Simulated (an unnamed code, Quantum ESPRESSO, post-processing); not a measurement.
# honeycomb GaP, layer by layer, part 3 of 8

What does each added layer of honeycomb GaP bring in screening, and what does it do to the gap?

Quantum ESPRESSO 7.5; plane-wave DFT, LDA, GBRV ultrasoft pseudopotentials; geometry by the unnamed code with PAW datasets.

So far. Step 3 (Self-consistent run, 1 layer: no field): The run needed 12 iterations to bring the estimated error under 1e-09 Ry; the largest force on any atom, held or free, is 0.13 eV/Å. Step 6 (Potential by pp.x, 1 layer): The slope in the vacuum is 0.100 eV/Å for an applied 0.10 V/Å, as it should be.

### 7. Bands along a path, 1 layer: no field

A bands run reads the converged density and follows the path given under K_POINTS.

File n1.f0.bands.in:

```
&control
  prefix = 'n1.f0.bands'
  outdir = './out'
  pseudo_dir = './pseudo'
  calculation = 'bands'
  tefield = .true.
  dipfield = .true.
/
&system
  ibrav = 0
  nat = 2
  ntyp = 2
  ecutwfc = 40
  ecutrho = 200
  occupations = 'smearing'
  smearing = 'fd'
  degauss = 0.004
  edir = 3
  emaxpos = 0.97
  eopreg = 0.04
  eamp = 0.0
  nbnd = 16
/
&electrons
  conv_thr = 1e-07
  mixing_beta = 0.4
  electron_maxstep = 120
  mixing_mode = 'local-TF'
/
ATOMIC_SPECIES
  P   30.9738  p_lda_v1.5.uspp.F.UPF
  Ga  69.7230  ga_lda_v1.4.uspp.F.UPF
CELL_PARAMETERS angstrom
  3.89643134619042 0.00000000000000 -0.00000000000000
  -1.94821567309521 3.37440852990290 -0.00000000000000
  -0.00000000000000 -0.00000000000000 17.40000000000000
ATOMIC_POSITIONS crystal
  P   0.666666666667 0.333333333333 0.488906802612
  Ga  0.333333333333 0.666666666667 0.511093197388
K_POINTS crystal_b
4
  0.0000000000 0.0000000000 0.0000000000 12
  0.5000000000 0.0000000000 0.0000000000 12
  0.3333333333 0.3333333333 0.0000000000 12
  0.0000000000 0.0000000000 0.0000000000 1
```

Command:

```sh
cp -r out/n1.f0.save out/n1.f0.bands.save
cp out/n1.f0.xml out/n1.f0.bands.xml
OMP_NUM_THREADS=1 mpirun -n 2 pw.x -nk 2 -in n1.f0.bands.in > n1.f0.bands.out
```

The log of the run:

```text
[banner, memory and clock lines left out]
Program PWSCF v.7.5 starts

          URL

     Presently no symmetry can be used with electric field

     Atomic positions and unit cell read from directory:
     ./out/n1.f0.bands.save/

     G-vector sticks info

     bravais-lattice index     =            0
     lattice parameter (alat)  =       7.3632  a.u.
     unit-cell volume          =    1543.8693 (a.u.)^3
     number of atoms/cell      =            2
     number of atomic types    =            2
     number of electrons       =        24.00
     number of Kohn-Sham states=           16
     kinetic-energy cutoff     =      40.0000  Ry
     charge density cutoff     =     200.0000  Ry
     Exchange-correlation=  SLA  PZ   NOGX NOGC
                           (   1   1   0   0   0   0   0)

     celldm(1)=   7.363188  celldm(2)=   0.000000  celldm(3)=   0.000000
     celldm(4)=   0.000000  celldm(5)=   0.000000  celldm(6)=   0.000000

     crystal axes: (cart. coord. in units of alat)
               a(1) = (   1.000000   0.000000  -0.000000 )
               a(2) = (  -0.500000   0.866025  -0.000000 )
               a(3) = (  -0.000000  -0.000000   4.465625 )

     reciprocal axes: (cart. coord. in units 2 pi/alat)
               b(1) = (  1.000000  0.577350  0.000000 )
               b(2) = (  0.000000  1.154701  0.000000 )
               b(3) = (  0.000000  0.000000  0.223933 )

     PseudoPot. # 1 for P  read from file:
     ./pseudo/p_lda_v1.5.uspp.F.UPF
     Pseudo is Ultrasoft + core correction, Zval =  5.0
     Generated by new atomic code, or converted to UPF format
     Using radial grid of  903 points,  6 beta functions with:
                l(1) =   0
                l(2) =   0
                l(3) =   1
                l(4) =   1
                l(5) =   2
                l(6) =   2
     Q(r) pseudized with  8 coefficients,  rinner =    1.300   1.300   1.300
                                                       1.300   1.300

     PseudoPot. # 2 for Ga read from file:
     ./pseudo/ga_lda_v1.4.uspp.F.UPF
     Pseudo is Ultrasoft + core correction, Zval = 19.0
     Generated by new atomic code, or converted to UPF format
     Using radial grid of  871 points,  6 beta functions with:
                l(1) =   0
                l(2) =   0
                l(3) =   1
                l(4) =   1
                l(5) =   2
                l(6) =   2
     Q(r) pseudized with  8 coefficients,  rinner =    1.250   1.250   1.250
                                                       1.250   1.250

     atomic species   valence    mass     pseudopotential
     P                 5.00    30.97380     P ( 1.00)
     Ga               19.00    69.72300     Ga( 1.00)

     No symmetry found

   Cartesian axes

     site n.     atom                  positions (alat units)
         1        P      tau(   1) = (   0.5000000   0.2886751   2.1832743  )
         2        Ga     tau(   2) = (  -0.0000000   0.5773503   2.2823504  )

     number of k points=    37  Fermi-Dirac smearing, width (Ry)=  0.0040
                       cart. coord. in units 2pi/alat
        k(    1) = (   0.0000000   0.0000000   0.0000000), wk =   0.0540541
        k(    2) = (   0.0416667   0.0240563   0.0000000), wk =   0.0540541
        k(    3) = (   0.0833333   0.0481125   0.0000000), wk =   0.0540541
        k(    4) = (   0.1250000   0.0721688   0.0000000), wk =   0.0540541
        k(    5) = (   0.1666667   0.0962250   0.0000000), wk =   0.0540541
        k(    6) = (   0.2083333   0.1202813   0.0000000), wk =   0.0540541
        k(    7) = (   0.2500000   0.1443376   0.0000000), wk =   0.0540541
        k(    8) = (   0.2916667   0.1683938   0.0000000), wk =   0.0540541
        k(    9) = (   0.3333333   0.1924501   0.0000000), wk =   0.0540541
        k(   10) = (   0.3750000   0.2165064   0.0000000), wk =   0.0540541
        k(   11) = (   0.4166667   0.2405626   0.0000000), wk =   0.0540541
        k(   12) = (   0.4583333   0.2646189   0.0000000), wk =   0.0540541
        k(   13) = (   0.5000000   0.2886751   0.0000000), wk =   0.0540541
        k(   14) = (   0.4861111   0.3127314   0.0000000), wk =   0.0540541
        k(   15) = (   0.4722222   0.3367877   0.0000000), wk =   0.0540541
        k(   16) = (   0.4583333   0.3608439   0.0000000), wk =   0.0540541
        k(   17) = (   0.4444444   0.3849002   0.0000000), wk =   0.0540541
        k(   18) = (   0.4305556   0.4089564   0.0000000), wk =   0.0540541
        k(   19) = (   0.4166667   0.4330127   0.0000000), wk =   0.0540541
        k(   20) = (   0.4027778   0.4570690   0.0000000), wk =   0.0540541
        k(   21) = (   0.3888889   0.4811252   0.0000000), wk =   0.0540541
        k(   22) = (   0.3750000   0.5051815   0.0000000), wk =   0.0540541
        k(   23) = (   0.3611111   0.5292377   0.0000000), wk =   0.0540541
        k(   24) = (   0.3472222   0.5532940   0.0000000), wk =   0.0540541
        k(   25) = (   0.3333333   0.5773503   0.0000000), wk =   0.0540541
        k(   26) = (   0.3055556   0.5292377   0.0000000), wk =   0.0540541
        k(   27) = (   0.2777778   0.4811252   0.0000000), wk =   0.0540541
        k(   28) = (   0.2500000   0.4330127   0.0000000), wk =   0.0540541
        k(   29) = (   0.2222222   0.3849002   0.0000000), wk =   0.0540541
        k(   30) = (   0.1944444   0.3367877   0.0000000), wk =   0.0540541
        k(   31) = (   0.1666667   0.2886751   0.0000000), wk =   0.0540541
        k(   32) = (   0.1388889   0.2405626   0.0000000), wk =   0.0540541
        k(   33) = (   0.1111111   0.1924501   0.0000000), wk =   0.0540541
        k(   34) = (   0.0833333   0.1443376   0.0000000), wk =   0.0540541
        k(   35) = (   0.0555556   0.0962250   0.0000000), wk =   0.0540541
        k(   36) = (   0.0277778   0.0481125   0.0000000), wk =   0.0540541
        k(   37) = (   0.0000000   0.0000000   0.0000000), wk =   0.0540541

     Dense  grid:    73829 G-vectors     FFT dimensions: (  36,  36, 150)

     Smooth grid:    52723 G-vectors     FFT dimensions: (  30,  30, 135)

     The potential is recalculated from file :
     ./out/n1.f0.bands.save/charge-density

     negative rho (up, down):  3.742E-04 0.000E+00

     Adding external electric field

     Computed dipole along edir(3) :
        Dipole                0.0966 Ry au,          0.2456 Debye
        Dipole field          0.0008 Ry au,

        Potential amp.       -0.0497 Ry
        Total length         31.5660 bohr

     Starting wfcs are   16 randomized atomic wfcs

     Band Structure Calculation
     Davidson diagonalization with overlap

     ethr =  4.17E-10,  avg # of iterations = 59.1

     End of band structure calculation

          k = 0.0000 0.0000 0.0000 (  6637 PWs)   bands (ev):

   -97.0002 -96.9058 -96.9058 -17.9085 -17.8287 -17.8287 -17.7437 -17.7437
   -14.3623  -5.6458  -3.8170  -3.8170  -1.8718   0.4956   1.4164   1.4164

          k = 0.0417 0.0241 0.0000 (  6651 PWs)   bands (ev):

   -97.0002 -96.9059 -96.9059 -17.9080 -17.8287 -17.8279 -17.7440 -17.7436
   -14.3444  -5.6358  -4.0406  -3.8536  -1.6691   0.5159   1.3889   1.4900

          k = 0.0833 0.0481 0.0000 (  6641 PWs)   bands (ev):

   -97.0002 -96.9059 -96.9058 -17.9067 -17.8284 -17.8255 -17.7449 -17.7435
   -14.2910  -5.6188  -4.5225  -3.9564  -1.2554   0.5695   1.3469   1.7034

          k = 0.1250 0.0722 0.0000 (  6617 PWs)   bands (ev):

   -97.0001 -96.9058 -96.9058 -17.9051 -17.8275 -17.8218 -17.7463 -17.7433
   -14.2024  -5.6841  -4.9853  -4.1084  -0.8743   0.6223   1.4072   2.0384

          k = 0.1667 0.0962 0.0000 (  6611 PWs)   bands (ev):

   -97.0001 -96.9058 -96.9058 -17.9038 -17.8259 -17.8170 -17.7481 -17.7429
   -14.0796  -6.0668  -5.1220  -4.2891  -0.6598   0.6335   1.6740   2.3397

          k = 0.2083 0.1203 0.0000 (  6629 PWs)   bands (ev):

   -97.0002 -96.9058 -96.9058 -17.9034 -17.8230 -17.8116 -17.7502 -17.7422
   -13.9241  -6.6437  -5.0280  -4.4802  -0.6301   0.6045   2.0026   2.4356

          k = 0.2500 0.1443 0.0000 (  6609 PWs)   bands (ev):

   -97.0001 -96.9058 -96.9057 -17.9041 -17.8191 -17.8059 -17.7523 -17.7413
   -13.7389  -7.2453  -4.8594  -4.6669  -0.7170   0.5025   2.0794   2.7584

          k = 0.2917 0.1684 0.0000 (  6607 PWs)   bands (ev):

   -97.0001 -96.9058 -96.9057 -17.9057 -17.8146 -17.8006 -17.7543 -17.7400
   -13.5287  -7.8267  -4.8387  -4.6531  -0.8519   0.2884   2.1531   3.0860

          k = 0.3333 0.1925 0.0000 (  6613 PWs)   bands (ev):

   -97.0001 -96.9058 -96.9057 -17.9080 -17.8101 -17.7960 -17.7561 -17.7385
   -13.3016  -8.3666  -4.9876  -4.4255  -0.9964  -0.0086   2.3341   3.4271

          k = 0.3750 0.2165 0.0000 (  6581 PWs)   bands (ev):

   -97.0001 -96.9057 -96.9055 -17.9102 -17.8060 -17.7923 -17.7574 -17.7368
   -13.0715  -8.8446  -5.1083  -4.1929  -1.1342  -0.3223   2.6025   3.7941

          k = 0.4167 0.2406 0.0000 (  6569 PWs)   bands (ev):

   -97.0001 -96.9057 -96.9054 -17.9122 -17.8029 -17.7897 -17.7583 -17.7354
   -12.8617  -9.2338  -5.1969  -3.9797  -1.2592  -0.5898   2.9274   4.1555

          k = 0.4583 0.2646 0.0000 (  6576 PWs)   bands (ev):

   -97.0001 -96.9057 -96.9054 -17.9135 -17.8010 -17.7881 -17.7588 -17.7343
   -12.7076  -9.4963  -5.2510  -3.8222  -1.3591  -0.7628   3.2667   4.2456

          k = 0.5000 0.2887 0.0000 (  6576 PWs)   bands (ev):

   -97.0001 -96.9058 -96.9054 -17.9140 -17.8004 -17.7876 -17.7590 -17.7340
   -12.6497  -9.5905  -5.2692  -3.7626  -1.4002  -0.8208   3.4669   4.1024

          k = 0.4861 0.3127 0.0000 (  6574 PWs)   bands (ev):

   -97.0001 -96.9058 -96.9054 -17.9136 -17.8005 -17.7877 -17.7590 -17.7341
   -12.6451  -9.5892  -5.3126  -3.7545  -1.3728  -0.7889   3.4650   4.1065

          k = 0.4722 0.3368 0.0000 (  6568 PWs)   bands (ev):

   -97.0001 -96.9057 -96.9054 -17.9126 -17.8009 -17.7878 -17.7588 -17.7346
   -12.6316  -9.5852  -5.4339  -3.7323  -1.3097  -0.6812   3.4553   4.1181

          k = 0.4583 0.3608 0.0000 (  6566 PWs)   bands (ev):

   -97.0001 -96.9057 -96.9054 -17.9109 -17.8015 -17.7881 -17.7586 -17.7353
   -12.6096  -9.5794  -5.6118  -3.6996  -1.2483  -0.4785   3.4241   4.1352

          k = 0.4444 0.3849 0.0000 (  6582 PWs)   bands (ev):

   -97.0002 -96.9057 -96.9054 -17.9087 -17.8023 -17.7884 -17.7583 -17.7362
   -12.5796  -9.5728  -5.8227  -3.6594  -1.2073  -0.1837   3.3460   4.1264

          k = 0.4306 0.4090 0.0000 (  6590 PWs)   bands (ev):

   -97.0002 -96.9057 -96.9054 -17.9062 -17.8032 -17.7888 -17.7579 -17.7373
   -12.5426  -9.5669  -6.0464  -3.6135  -1.1847   0.1812   3.2057   4.0536

          k = 0.4167 0.4330 0.0000 (  6580 PWs)   bands (ev):

   -97.0002 -96.9057 -96.9054 -17.9035 -17.8041 -17.7893 -17.7574 -17.7386
   -12.5002  -9.5635  -6.2665  -3.5631  -1.1755   0.5935   3.0251   4.0506

          k = 0.4028 0.4571 0.0000 (  6582 PWs)   bands (ev):

   -97.0001 -96.9057 -96.9055 -17.9008 -17.8049 -17.7897 -17.7568 -17.7399
   -12.4541  -9.5645  -6.4702  -3.5101  -1.1768   1.0341   2.8396   4.0955

          k = 0.3889 0.4811 0.0000 (  6576 PWs)   bands (ev):

   -97.0002 -96.9057 -96.9055 -17.8984 -17.8055 -17.7902 -17.7562 -17.7413
   -12.4070  -9.5712  -6.6472  -3.4566  -1.1867   1.4835   2.6741   4.1541

          k = 0.3750 0.5052 0.0000 (  6554 PWs)   bands (ev):

   -97.0001 -96.9056 -96.9054 -17.8964 -17.8058 -17.7907 -17.7556 -17.7425
   -12.3622  -9.5838  -6.7899  -3.4061  -1.2034   1.9121   2.5466   4.1012

          k = 0.3611 0.5292 0.0000 (  6550 PWs)   bands (ev):

   -97.0001 -96.9055 -96.9054 -17.8949 -17.8059 -17.7911 -17.7550 -17.7435
   -12.3238  -9.6001  -6.8930  -3.3629  -1.2232   2.2393   2.5025   4.0651

          k = 0.3472 0.5533 0.0000 (  6566 PWs)   bands (ev):

   -97.0001 -96.9056 -96.9055 -17.8941 -17.8059 -17.7914 -17.7546 -17.7443
   -12.2970  -9.6154  -6.9542  -3.3325  -1.2407   2.3061   2.6342   4.1005

          k = 0.3333 0.5774 0.0000 (  6540 PWs)   bands (ev):

   -97.0001 -96.9055 -96.9054 -17.8938 -17.8058 -17.7915 -17.7544 -17.7445
   -12.2869  -9.6224  -6.9741  -3.3210  -1.2483   2.2997   2.7034   4.1678

          k = 0.3056 0.5292 0.0000 (  6560 PWs)   bands (ev):

   -97.0001 -96.9056 -96.9055 -17.8947 -17.8063 -17.7911 -17.7549 -17.7437
   -12.3350  -9.5776  -6.9022  -3.3754  -1.2035   2.3136   2.5705   3.7885

          k = 0.2778 0.4811 0.0000 (  6567 PWs)   bands (ev):

   -97.0001 -96.9056 -96.9055 -17.8965 -17.8082 -17.7901 -17.7558 -17.7420
   -12.4846  -9.4134  -6.7101  -3.5410  -1.0507   2.0911   2.6357   3.2439

          k = 0.2500 0.4330 0.0000 (  6597 PWs)   bands (ev):

   -97.0002 -96.9057 -96.9056 -17.8985 -17.8110 -17.7897 -17.7563 -17.7406
   -12.7152  -9.1187  -6.4307  -3.7898  -0.8002   1.7503   2.6080   3.0205

          k = 0.2222 0.3849 0.0000 (  6593 PWs)   bands (ev):

   -97.0001 -96.9057 -96.9056 -17.9000 -17.8143 -17.7908 -17.7561 -17.7400
   -12.9886  -8.7107  -6.0906  -4.0785  -0.4933   1.4263   2.1756   2.9750

          k = 0.1944 0.3368 0.0000 (  6593 PWs)   bands (ev):

   -97.0001 -96.9057 -96.9056 -17.9009 -17.8177 -17.7937 -17.7552 -17.7403
   -13.2715  -8.2117  -5.7119  -4.3727  -0.1916   1.1514   1.7820   2.6320

          k = 0.1667 0.2887 0.0000 (  6615 PWs)   bands (ev):

   -97.0001 -96.9058 -96.9057 -17.9013 -17.8210 -17.7988 -17.7535 -17.7411
   -13.5409  -7.6407  -5.3156  -4.6483   0.0000   0.9641   1.4749   2.3961

          k = 0.1389 0.2406 0.0000 (  6619 PWs)   bands (ev):

   -97.0001 -96.9058 -96.9058 -17.9018 -17.8239 -17.8053 -17.7515 -17.7420
   -13.7822  -7.0160  -4.9283  -4.8824  -0.0368   0.8815   1.2794   2.3075

          k = 0.1111 0.1925 0.0000 (  6613 PWs)   bands (ev):

   -97.0001 -96.9058 -96.9057 -17.9027 -17.8261 -17.8125 -17.7492 -17.7427
   -13.9869  -6.3673  -5.0650  -4.5591  -0.2747   0.8047   1.2056   2.3284

          k = 0.0833 0.1443 0.0000 (  6609 PWs)   bands (ev):

   -97.0001 -96.9058 -96.9057 -17.9042 -17.8275 -17.8192 -17.7470 -17.7432
   -14.1495  -5.8045  -5.0818  -4.2487  -0.6408   0.6989   1.2215   2.2652

          k = 0.0556 0.0962 0.0000 (  6645 PWs)   bands (ev):

   -97.0002 -96.9059 -96.9058 -17.9062 -17.8283 -17.8244 -17.7453 -17.7435
   -14.2673  -5.6205  -4.6742  -4.0128  -1.1110   0.5963   1.2938   1.8312

          k = 0.0278 0.0481 0.0000 (  6647 PWs)   bands (ev):

   -97.0002 -96.9059 -96.9058 -17.9078 -17.8286 -17.8276 -17.7441 -17.7436
   -14.3385  -5.6329  -4.1049  -3.8665  -1.6109   0.5226   1.3783   1.5169

          k = 0.0000 0.0000 0.0000 (  6637 PWs)   bands (ev):

   -97.0002 -96.9058 -96.9058 -17.9085 -17.8287 -17.8287 -17.7437 -17.7437
   -14.3623  -5.6458  -3.8170  -3.8170  -1.8718   0.4956   1.4164   1.4164

     XML data file, pseudopotentials, collected wavefunctions

```

Numbers from this step:

```
dipole along the normal              : 0.05113 e·Å
valence top, on the run's zero       : -3.321 eV
conduction bottom, on the run's zero : -1.872 eV
gap by band count                    : 1.449 eV
```

Band numbers count within the set of bands kept for display. Electronic bands along the path, in eV, zero at the highest filled level of the SCF mesh; v1 is the highest filled band, c1 the lowest empty one:

```tsv
point	v3	v2	v1	c1	c2	c3	c4
Γ	-2.32	-0.50	-0.50	1.45	3.82	4.74	4.74
M	-6.27	-1.95	-0.44	1.92	2.50	6.79	7.42
K	-6.30	-3.65	0.00	2.07	5.62	6.02	7.49
Γ	-2.32	-0.50	-0.50	1.45	3.82	4.74	4.74
```

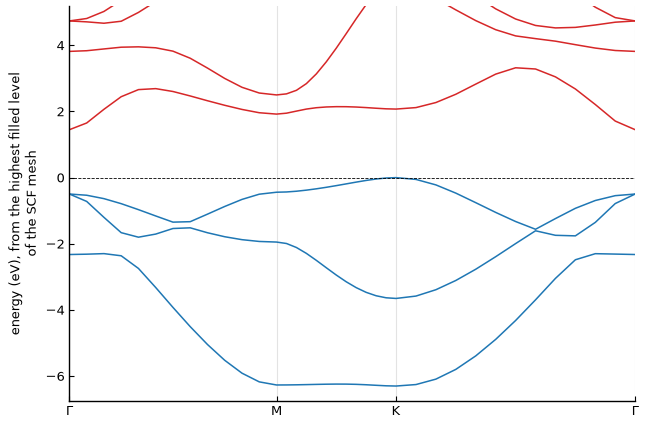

Electronic bands along the path; lines of filled and empty bands in two colours.

Along this path the valence top lies at K and the conduction bottom at Γ.

### 8. Polarisability from the dipole between 0 and 0.1 V/A, 1 layer

Read from the output:

```
change of slope in the vacuum : 0.09999 eV/Å
polarisability a cell         : 3.178 Å³
sheet polarisability 4πα/A    : 3.037 Å
```

The change of the potential energy, second field less first by z:

```tsv
z (Å)	change of the potential energy, second field less first (eV)
0	-0.362
1	-0.621
2	-0.521
3	-0.421
4	-0.321
5	-0.221
6	-0.123
7	-0.0399
8	-0.00458
9	0.00144
10	0.0156
11	0.0824
12	0.176
13	0.276
14	0.376
15	0.476
16	0.576
17	0.424
```

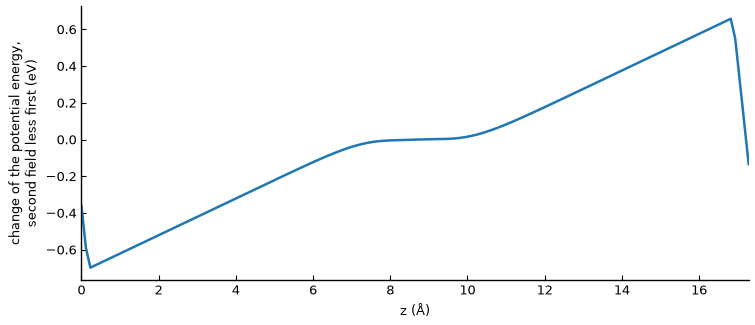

Change of the potential energy, second field less first against z.

[end of part 3 of 8]

[Logs are printed without paths, hosts, clocks, repeated set-up lines and the standing remarks that a program may print on its own settings, such as how far it seeks lower states.]

[Hosts, paths, dates, database ids (printed as entryN), source tags and the programs' standing remarks are cut or masked in the printed files.]

[Maps of the electrostatic potential energy from the unnamed code leave out the sawtooth potential of an applied field or a dipole correction, so their vacuum need not be flat; planar profiles and work functions include it.]
